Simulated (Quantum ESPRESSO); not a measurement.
# In2Se2, 2 layers, AA' stacking, stepped through the field along the normal, part 2 of 4

What law, if any, do the results for In2Se2, 2 layers, AA' stacking follow against the field along the normal?

Quantum ESPRESSO 7.5; plane-wave DFT, PBE, GBRV ultrasoft pseudopotentials.

So far. Step 2 (Variable-cell relaxation of the reference):  The last row is no step: it is a fresh SCF in the final cell with a new plane-wave basis, +1 meV from the row before.

## Step 3: Ground state, 0 V/Å

The self-consistent run of this member.

Level of this step: plane-wave DFT, PBE, GBRV ultrasoft pseudopotentials (Quantum ESPRESSO 7.5).

m0.scf.in reads:

```
&control
  prefix = 'm0.scf'
  outdir = './out'
  pseudo_dir = './pseudo'
  calculation = 'scf'
  tprnfor = .true.
  tefield = .true.
  dipfield = .true.
/
&system
  ibrav = 0
  nat = 8
  ntyp = 2
  ecutwfc = 40
  ecutrho = 200
  occupations = 'smearing'
  smearing = 'fd'
  degauss = 0.002
  edir = 3
  emaxpos = 0.97
  eopreg = 0.04
  eamp = 0.0
  nbnd = 44
/
&electrons
  conv_thr = 1e-09
  mixing_beta = 0.4
  electron_maxstep = 120
  mixing_mode = 'plain'
/
ATOMIC_SPECIES
  Se  78.9710  se_pbe_v1.uspp.F.UPF
  In  114.8180  in_pbe_v1.4.uspp.F.UPF
CELL_PARAMETERS angstrom
  4.03266449600000 0.00000000000000 0.00000000000000
  -2.01633224800000 3.49238989800000 0.00000000000000
  0.00000000000000 0.00000000000000 30.48581892800000
ATOMIC_POSITIONS crystal
  Se  0.333333333300 0.666666666700 0.273811871000
  In  0.000000000000 0.000000000000 0.316176210500
  In  0.000000000000 0.000000000000 0.407837663500
  Se  0.333333333300 0.666666666700 0.450070993800
  Se  0.000000000000 0.000000000000 0.549929006200
  In  0.333333333300 0.666666666700 0.592162336500
  In  0.333333333300 0.666666666700 0.683823789500
  Se  0.000000000000 0.000000000000 0.726188129000
K_POINTS automatic
  6 6 1 0 0 0
```

Run with:

```console
> OMP_NUM_THREADS=1 mpirun -n 4 pw.x -nk 2 -in m0.scf.in > m0.scf.out
```

Output:

```text
[banner, memory and clock lines left out]
Program PWSCF v.7.5 starts
[citation notice left out]

[...]
bravais-lattice index     =            0
     lattice parameter (alat)  =       7.6206  a.u.
     unit-cell volume          =    2897.4055 (a.u.)^3
     number of atoms/cell      =            8
     number of atomic types    =            2
     number of electrons       =        76.00
     number of Kohn-Sham states=           44
     kinetic-energy cutoff     =      40.0000  Ry
     charge density cutoff     =     200.0000  Ry
     scf convergence threshold =      1.0E-09
     mixing beta               =       0.4000
     number of iterations used =            8  plain     mixing
     Exchange-correlation=  SLA  PW   PBX  PBC
                           (   1   4   3   4   0   0   0)

[...]
PseudoPot. # 1 for Se read from file:
     ./pseudo/se_pbe_v1.uspp.F.UPF
     Pseudo is Ultrasoft + core correction, Zval =  6.0
     Generated by new atomic code, or converted to UPF format
     Using radial grid of  877 points,  6 beta functions with:
                l(1) =   0
                l(2) =   0
                l(3) =   1
                l(4) =   1
                l(5) =   2
                l(6) =   2
     Q(r) pseudized with  8 coefficients,  rinner =    1.300   1.300   1.300
                                                       1.300   1.300

     PseudoPot. # 2 for In read from file:
     ./pseudo/in_pbe_v1.4.uspp.F.UPF
     Pseudo is Ultrasoft + core correction, Zval = 13.0
     Generated by new atomic code, or converted to UPF format
     Using radial grid of  889 points,  6 beta functions with:
                l(1) =   0
                l(2) =   0
                l(3) =   1
                l(4) =   1
                l(5) =   2
                l(6) =   2
     Q(r) pseudized with  6 coefficients,  rinner =    1.400   1.400   1.400
                                                       1.400   1.400

     atomic species   valence    mass     pseudopotential
     Se                6.00    78.97100     Se( 1.00)
     In               13.00   114.81800     In( 1.00)

     No symmetry found

[...]
number of k points=    20  Fermi-Dirac smearing, width (Ry)=  0.0020
[...]
Dense  grid:   138343 G-vectors     FFT dimensions: (  36,  36, 270)

     Smooth grid:    99183 G-vectors     FFT dimensions: (  32,  32, 240)

     Initial potential from superposition of free atoms

     starting charge      69.9997, renormalised to      76.0000

     negative rho (up, down):  4.405E-04 0.000E+00

     Adding external electric field

     Computed dipole along edir(3) :
        Dipole                0.0000 Ry au,          0.0000 Debye
        Dipole field          0.0000 Ry au,

        Potential amp.       -0.0000 Ry
        Total length         55.3055 bohr

     Starting wfcs are   52 randomized atomic wfcs

     per-process dynamical memory:    93.6 Mb

     Self-consistent Calculation

     iteration #  1     ecut=    40.00 Ry     beta= 0.40
     Davidson diagonalization with overlap
     ethr =  1.00E-02,  avg # of iterations =  2.9

     negative rho (up, down):  3.238E-04 0.000E+00

     Adding external electric field

     Computed dipole along edir(3) :
        Dipole                0.0000 Ry au,          0.0001 Debye
        Dipole field          0.0000 Ry au,

        Potential amp.       -0.0000 Ry
        Total length         55.3055 bohr

     total energy              =    -706.99694201 Ry
     estimated scf accuracy    <       7.88449926 Ry

     iteration #  2     ecut=    40.00 Ry     beta= 0.40
[...]
negative rho (up, down):  3.231E-04 0.000E+00

[...]
Dipole                0.0007 Ry au,          0.0017 Debye
[...]
total energy              =    -708.58624125 Ry
     estimated scf accuracy    <       0.13713707 Ry

     iteration #  3     ecut=    40.00 Ry     beta= 0.40
[...]
negative rho (up, down):  3.650E-04 0.000E+00

[...]
Dipole               -0.0013 Ry au,         -0.0032 Debye
[...]
total energy              =    -708.60584129 Ry
     estimated scf accuracy    <       0.08081253 Ry

     iteration #  4     ecut=    40.00 Ry     beta= 0.40
[...]
negative rho (up, down):  3.933E-04 0.000E+00

[...]
Dipole                0.0012 Ry au,          0.0031 Debye
[...]
total energy              =    -708.60735413 Ry
     estimated scf accuracy    <       0.06618234 Ry

     iteration #  5     ecut=    40.00 Ry     beta= 0.40
[...]
negative rho (up, down):  4.222E-04 0.000E+00

[...]
Dipole               -0.0012 Ry au,         -0.0031 Debye
[...]
total energy              =    -708.61294425 Ry
     estimated scf accuracy    <       0.02405212 Ry

     iteration #  6     ecut=    40.00 Ry     beta= 0.40
[...]
negative rho (up, down):  4.141E-04 0.000E+00

[...]
Dipole                0.0029 Ry au,          0.0075 Debye
[...]
total energy              =    -708.61515480 Ry
     estimated scf accuracy    <       0.00097180 Ry

[...]
iteration # 11     ecut=    40.00 Ry     beta= 0.40
[...]
negative rho (up, down):  4.220E-04 0.000E+00

[...]
Dipole               -0.0001 Ry au,         -0.0002 Debye
[...]
total energy              =    -708.61531771 Ry
     estimated scf accuracy    <       0.00000093 Ry

     iteration # 12     ecut=    40.00 Ry     beta= 0.40
[...]
negative rho (up, down):  4.223E-04 0.000E+00

[...]
Dipole                0.0000 Ry au,          0.0000 Debye
[...]
total energy              =    -708.61531809 Ry
     estimated scf accuracy    <       0.00000005 Ry

     iteration # 13     ecut=    40.00 Ry     beta= 0.40
[...]
negative rho (up, down):  4.224E-04 0.000E+00

[...]
Dipole                0.0000 Ry au,          0.0000 Debye
[...]
total energy              =    -708.61531810 Ry
     estimated scf accuracy    <          9.9E-09 Ry

     iteration # 14     ecut=    40.00 Ry     beta= 0.40
[...]
negative rho (up, down):  4.227E-04 0.000E+00

[...]
Dipole               -0.0001 Ry au,         -0.0002 Debye
[...]
End of self-consistent calculation

          k = 0.0000 0.0000 0.0000 ( 12457 PWs)   bands (ev):

   -13.7335 -13.7334 -13.5480 -13.5480 -13.5478 -13.5478 -13.4669 -13.4669
   -13.4668 -13.4668 -13.4536 -13.4536 -13.4534 -13.4534 -13.2818 -13.2818
   -13.2815 -13.2815 -13.2544 -13.2520 -12.3639 -12.1843 -12.1258 -12.0275
    -5.1518  -4.9815  -2.9797  -2.5540  -0.3010  -0.3010  -0.1539  -0.1539
    -0.1475  -0.1229  -0.1229  -0.0679  -0.0679   0.5640   1.6787   2.3630
     3.1252   3.1478   5.2828   5.2828

          k = 0.0000 0.1925 0.0000 ( 12397 PWs)   bands (ev):

   -13.7349 -13.7348 -13.6277 -13.6221 -13.5545 -13.5507 -13.5451 -13.5448
   -13.4642 -13.4641 -13.4510 -13.4509 -13.4376 -13.4375 -13.3206 -13.3193
   -13.2838 -13.2837 -13.1911 -13.1907 -12.0944 -11.9287 -11.8760 -11.7886
    -4.9982  -4.8912  -2.9996  -2.8820  -1.5719  -1.3253  -1.2275  -0.9242
    -0.6183  -0.4512  -0.4044  -0.3217   0.1493   0.5756   2.7102   2.9601
     3.7084   3.8671   4.6217   4.7523

[...]
the Fermi energy is     1.1560 ev

!    total energy              =    -708.61531810 Ry
     estimated scf accuracy    <          7.9E-10 Ry
     smearing contrib. (-TS)   =      -0.00000000 Ry
     internal energy E=F+TS    =    -708.61531810 Ry

     The total energy is F=E-TS. E is the sum of the following terms:
     one-electron contribution =   -3361.60211659 Ry
     hartree contribution      =    1715.41662024 Ry
     xc contribution           =    -269.96330564 Ry
     ewald contribution        =    1207.53348389 Ry
     electric field correction =       0.00000000 Ry

     convergence has been achieved in  14 iterations

     negative rho (up, down):  4.227E-04 0.000E+00

     Forces acting on atoms (cartesian axes, Ry/au):

     atom    1 type  1   force =     0.00000001    0.00000006   -0.00289593
     atom    2 type  2   force =     0.00000026    0.00000021   -0.00238507
     atom    3 type  2   force =    -0.00000010    0.00000001   -0.00006666
     atom    4 type  1   force =    -0.00000000    0.00000008   -0.00044979
     atom    5 type  1   force =    -0.00000004    0.00000004    0.00045463
     atom    6 type  2   force =     0.00000001   -0.00000026    0.00004781
     atom    7 type  2   force =    -0.00000010   -0.00000024    0.00239588
     atom    8 type  1   force =    -0.00000003    0.00000010    0.00289913

     Total force =     0.005351     Total SCF correction =     0.000142

[...]
```

The job ended after 91 s (4 MPI ranks of Arm Neoverse V1, shared host; peak memory 0.91 GiB).

Read from the output:

* free energy: -9641.2026 eV
* Fermi energy: 1.156 eV
* dipole along the normal: -4.16e-5 e·Å
* valence top, on the run's zero: 0.5756 eV
* conduction bottom, on the run's zero: 1.679 eV
* gap by band count: 1.103 eV

## Step 4: Potential by pp.x, 0 V/Å

plot_num = 11 writes the bare and Hartree potential, from which vacuum levels or, in a crystal, the mean potential are read.

m0.pot.in reads:

```
&inputpp
  prefix = 'm0.scf'
  outdir = './out'
  filplot = 'm0.pot.dat'
  plot_num = 11
/
```

Run with:

```console
> OMP_NUM_THREADS=1 mpirun -n 4 pp.x -in m0.pot.in > m0.pot.out
```

Output:

```text
[banner, memory and clock lines left out]
Program POST-PROC v.7.5 starts

          URL

     ./out/m0.scf.save/

     IMPORTANT: XC functional enforced from input :
     Exchange-correlation= PBE
                           (   1   4   3   4   0   0   0)
     Any further DFT definition will be discarded
     Please, verify this is what you really want

     negative rho (up, down):  4.227E-04 0.000E+00

     Adding external electric field

     Computed dipole along edir(3) :
        Dipole               -0.0001 Ry au,         -0.0002 Debye
        Dipole field         -0.0000 Ry au,

        Potential amp.        0.0000 Ry
        Total length         55.3055 bohr

     Calling punch_plot, plot_num =  11

     Adding external electric field

     Computed dipole along edir(3) :
        Dipole               -0.0001 Ry au,         -0.0002 Debye
        Dipole field         -0.0000 Ry au,

        Potential amp.        0.0000 Ry
        Total length         55.3055 bohr

     Writing data to file  m0.pot.dat
     Message from routine chdens:
     namelist plot not found or invalid, exiting
```

Wall time 1.3 s (4 MPI ranks); peak memory 0.14 GiB.

Read from the output:

- slope of the potential above: 5.59e-5 eV/Å
- upper vacuum line continued to the top atoms, over the valence top: 5.706 eV
- slope of the potential below: -4.19e-5 eV/Å
- lower vacuum line continued to the bottom atoms, over the valence top: 5.706 eV
- vacuum level at the upper face over the valence top of the mesh: 5.706 eV
- vacuum level at the lower face over the valence top of the mesh: 5.706 eV

The potential energy, planar mean oscillates, so the rows of the table below give means over windows of 2.03 Å about each position, cut where the curve ends. Its maxima inside the range that stand out by 2 % of the span (Å: eV): 9.0: -7.22, 11.1: 2.78, 13.1: -7.35, 15.2: 4.87, 17.4: -7.35, 19.4: 2.78, 21.5: -7.22. Its minima: 8.4: -9.95, 9.6: -9.39, 12.5: -9.39, 13.7: -10.1, 16.8: -10.1, 18.0: -9.39, 20.9: -9.39, 22.1: -9.95.

Electrostatic potential energy of an electron, with the sawtooth; zero at the highest filled level of the SCF mesh. Table of potential energy, planar mean by z; means over each step:

```
z (Å)  potential energy, planar mean (eV)
 1.01                                5.71
 3.04                                5.71
 5.08                                5.70
 7.11                                2.80
 9.14                               -8.37
11.17                              -0.643
13.20                               -8.28
15.23                                2.86
17.26                               -8.18
19.29                              -0.708
21.32                               -8.31
23.35                                2.56
25.38                                5.70
27.41                                5.71
29.44                                5.71
```

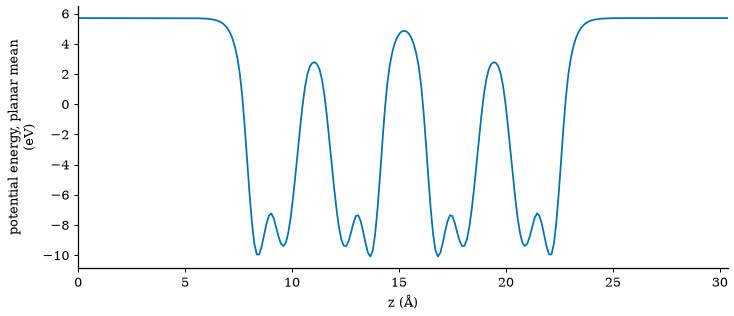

Potential energy, planar mean, plotted against z.

(Part 2 of 4 ends here.)

[Logs are printed without paths, hosts, clocks, repeated set-up lines and the standing remarks that a program may print on its own settings, such as how far it seeks lower states.]

[Hosts, paths, dates, database ids (printed as entryN), source tags and the programs' standing remarks are cut or masked in the printed files.]

[Maps of the electrostatic potential energy from the unnamed code leave out the sawtooth potential of an applied field or a dipole correction, so their vacuum need not be flat; planar profiles and work functions include it.]
